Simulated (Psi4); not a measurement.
# CCSD(T)/def2-SVPD run of C3H4 (propyne)

Aim: the vertical singlet–triplet gap of C3H4 (propyne) at CCSD(T)/def2-SVPD, from 2 runs. 

Program for the calculation: Psi4 1.11.

4 further runs of the same task are left out: 4 set aside as unsound or not needed.

## (1) The system as given

C3H4: 7 atoms, total charge 0, spin state singlet. As SMILES, `C#CC`. Geometry: relaxed at PBE0-D4/def2-TZVP.

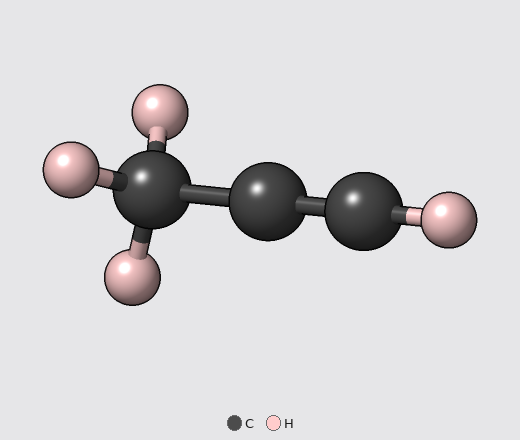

Viewed from a chosen angle; carbon dark grey, hydrogen pink.

## (2) A single-point energy at CCSD(T)/def2-SVPD

Input file c3h4.inp:

```
memory 2200 mb

molecule mol {
  0 1
  C     -2.54582014    -1.26530392    -1.49658750
  C     -0.74895515    -0.37225715    -0.44051406
  C      1.42131971     0.70636073     0.83559910
  H     -4.13899154    -2.05691019    -2.43343813
  H      2.38337928     2.07280279    -0.37671690
  H      0.84975315     1.67773665     2.56537880
  H      2.77935249    -0.76242890     1.34627869
  units bohr
  symmetry c1
}

set puream true
set e_convergence 1e-09
set d_convergence 1e-08
set scf_type pk
set num_frozen_docc 3

E, wfn = energy('ccsd(t)/def2-SVPD', return_wfn=True)
print_variables()
```

Started as:

```sh
$ psi4 -n 1 c3h4.inp c3h4.out
```

c3h4.out:

```text
[...]
  Running in c1 symmetry.
[...]
  Nuclear repulsion =   58.945343807436508
[...]
  Multiplicity = 1
[...]
  Nalpha       = 11
  Nbeta        = 11
[...]
    Number of basis functions: 92
[...]
   @RHF iter   1:  -115.71310244726314   -7.79212e-01   3.43684e-03 DIIS/ADIIS
[...]
   @RHF iter  10:  -115.78378027133637   -1.04450e-11   2.85797e-09 DIIS
[...]
    Orbital Energies [Eh]
    ---------------------
    Doubly Occupied:
       1A    -11.256177     2A    -11.239378     3A    -11.225291
       4A     -1.049131     5A     -0.949744     6A     -0.713726
       7A     -0.627168     8A     -0.592894     9A     -0.592893
      10A     -0.387219    11A     -0.387218
[...]
  @RHF Final Energy:  -115.78378027133637
   => Energetics <=
    Nuclear Repulsion Energy =             58.9453438074365081
    One-Electron Energy =                -271.4165706617870910
    Two-Electron Energy =                  96.6874465830142213
    Total Energy =                       -115.7837802713363686
[...]
 Multipole Moments:
 ------------------------------------------------------------------------------------
     Multipole            Electronic (a.u.)      Nuclear  (a.u.)        Total (a.u.)
 ------------------------------------------------------------------------------------
 L = 1.  Multiply by 2.5417464519 to convert [e a0] to [Debye]
 Dipole X            :         -1.7191037            1.9502263            0.2311226
 Dipole Y            :         -0.8544392            0.9693508            0.1149116
 Dipole Z            :         -1.0107623            1.1466301            0.1358677
 Magnitude           :                                                    0.2916889
[...]
      * MP2 total energy                      = -116.196485466266950
[...]
      * CCSD total energy                     = -116.224099160926954
[...]
      * CCSD(T) total energy                  = -116.241949556339847
[...]
```

Run time: 40 s. Hardware: 1 thread of AMD EPYC 7R43 (Zen 3), shared host; peak memory 0.83 GiB.

## (3) The triplet

Input file input.json:

```json
{
 "schema_name": "qcschema_input",
 "schema_version": 1,
 "molecule": {
  "schema_name": "qcschema_molecule",
  "schema_version": 2,
  "symbols": ["C", "C", "C", "H", "H", "H", "H"],
  "geometry": [-2.54582014, -1.26530392, -1.4965875, -0.74895515, -0.37225715, -0.44051406, 1.42131971, 0.70636073, 0.8355991, -4.13899154, -2.05691019, -2.43343813, 2.38337928, 2.07280279, -0.3767169, 0.84975315, 1.67773665, 2.5653788, 2.77935249, -0.7624289, 1.34627869],
  "molecular_charge": 0,
  "molecular_multiplicity": 3,
  "fix_symmetry": "c1"
 },
 "driver": "energy",
 "model": {
  "method": "ccsd(t)",
  "basis": "def2-SVPD"
 },
 "keywords": {
  "reference": "uhf",
  "puream": true,
  "e_convergence": 1e-09,
  "d_convergence": 1e-08,
  "scf_type": "pk",
  "num_frozen_docc": 3,
  "maxiter": 100
 }
}
```

Started as:

```sh
$ psi4 --qcschema input.json -n 1 --memory 2200MB
```

stdout:

```text
[...]
  Running in c1 symmetry.
[...]
  Nuclear repulsion =   58.945343807436508
[...]
  Multiplicity = 3
[...]
  Nalpha       = 12
  Nbeta        = 10
[...]
    Number of basis functions: 92
[...]
   @UHF iter   1:  -115.49057640458383   -5.56686e-01   3.45259e-03 DIIS/ADIIS
[...]
   @UHF iter  76:  -115.59861626545070   -1.93410e-11   1.38420e-09 DIIS
[...]
   @S^2 Observed:                2.020567555E+00
[...]
    Orbital Energies [Eh]
    ---------------------
    Alpha Occupied:
       1A    -11.253213     2A    -11.244267     3A    -11.240689
       4A     -1.102319     5A     -0.971870     6A     -0.739237
       7A     -0.636446     8A     -0.629448     9A     -0.592384
      10A     -0.517131    11A     -0.419591    12A     -0.190118
    Alpha Virtual:
      13A      0.092841    14A      0.124810    15A      0.156151
      16A      0.168449    17A      0.212891    18A      0.218802
      19A      0.237226    20A      0.240047    21A      0.255048
      22A      0.274796    23A      0.292137    24A      0.328537
      25A      0.353150    26A      0.359115    27A      0.365885
[...]
  @UHF Final Energy:  -115.59861626545070
   => Energetics <=
    Nuclear Repulsion Energy =             58.9453438074365081
    One-Electron Energy =                -271.0567826461758614
    Two-Electron Energy =                  96.5128225732886591
    Total Energy =                       -115.5986162654507012
  UHF NO Occupations:
  HONO-2 :   10  A 1.9949423
  HONO-1 :   11  A 1.0000000
[...]
 Multipole Moments:
 ------------------------------------------------------------------------------------
     Multipole            Electronic (a.u.)      Nuclear  (a.u.)        Total (a.u.)
 ------------------------------------------------------------------------------------
 L = 1.  Multiply by 2.5417464519 to convert [e a0] to [Debye]
 Dipole X            :         -1.7177389            1.9502263            0.2324874
 Dipole Y            :         -0.8697464            0.9693508            0.0996045
 Dipole Z            :         -1.0370447            1.1466301            0.1095854
 Magnitude           :                                                    0.2756454
[...]
      * MP2 total energy                      = -115.959047085882375
[...]
      * CCSD total energy                     = -116.004481441751892
[...]
      * CCSD(T) total energy                     = -116.020273794992605
[...]
```

The result, in JSON:

```text
{
 "driver": "energy",
 "model": {
  "method": "ccsd(t)",
  "basis": "def2-SVPD"
 },
 "success": true,
 "return_result": -116.0202737949926,
 "properties": {
  "calcinfo_nbasis": 92,
  "calcinfo_nmo": 92,
  "calcinfo_nalpha": 12,
  "calcinfo_nbeta": 10,
  "calcinfo_natom": 7,
  "nuclear_repulsion_energy": 58.94534380743651,
  "return_energy": -116.0202737949926,
  "scf_one_electron_energy": -271.05678264617586,
  "scf_two_electron_energy": 96.51282257328866,
  "scf_dipole_moment": [0.23248740154217518, 0.09960446785284005, 0.10958538194522083],
  "scf_total_energy": -115.5986162654507,
  "scf_iterations": 76,
  "mp2_same_spin_correlation_energy": -0.08494744857710962,
  "mp2_opposite_spin_correlation_energy": -0.27548337184756344,
  "mp2_singles_energy": -1.4153074217280948e-24,
  "mp2_doubles_energy": -0.36043082042467306,
  "mp2_correlation_energy": -0.36043082042467306,
  "mp2_total_energy": -115.95904708588237,
  "ccsd_same_spin_correlation_energy": -0.08184799341338055,
  "ccsd_opposite_spin_correlation_energy": -0.32401718288080616,
  "ccsd_singles_energy": 3.5148400771635478e-15,
  "ccsd_doubles_energy": -0.4058651762941867,
  "ccsd_correlation_energy": -0.40586517629418317,
  "ccsd_total_energy": -116.00448144175189,
  "ccsd_iterations": 26,
  "ccsd_prt_pr_correlation_energy": -0.4216575295348979,
  "ccsd_prt_pr_total_energy": -116.0202737949926
 }
}
```

Run time: 2.6 min. Hardware: 1 thread of AMD EPYC 7R43 (Zen 3), shared host; peak memory 0.89 GiB.

## (4) Results

At CCSD(T)/def2-SVPD, 3 core orbitals frozen:

| quantity | value |
| --- | --- |
| singlet: total energy | -116.24195 Eh |
| singlet: HOMO energy (Hartree–Fock orbitals) | -10.54 eV |
| singlet: LUMO energy (Hartree–Fock orbitals) | 2.60 eV |
| singlet: HOMO–LUMO gap (Hartree–Fock orbitals) | 13.14 eV |
| singlet: correlation energy (3 core orbitals frozen) | -458.2 mEh |
| singlet: (T) correction | -17.85 mEh |
| singlet: T1 diagnostic | 0.011 |
| triplet: total energy | -116.02027 Eh |
| triplet: HOMO energy (Hartree–Fock orbitals) (highest over α and β) | -5.17 eV |
| triplet: LUMO energy (Hartree–Fock orbitals) (lowest over α and β) | 0.93 eV |
| triplet: correlation energy (3 core orbitals frozen) | -421.7 mEh |
| triplet: (T) correction | -15.79 mEh |
| triplet: ⟨S²⟩ of the reference determinant | 2.021 |
| triplet: T1 diagnostic | 0.020 |
| vertical energy of the triplet above the singlet | 6.032 eV |

**Reading.** At this shape the triplet lies 6.03 eV (582 kJ/mol) above the singlet. The triples (singlet) make up 3.9 % of the correlation energy. The triples (triplet) make up 3.7 % of the correlation energy.
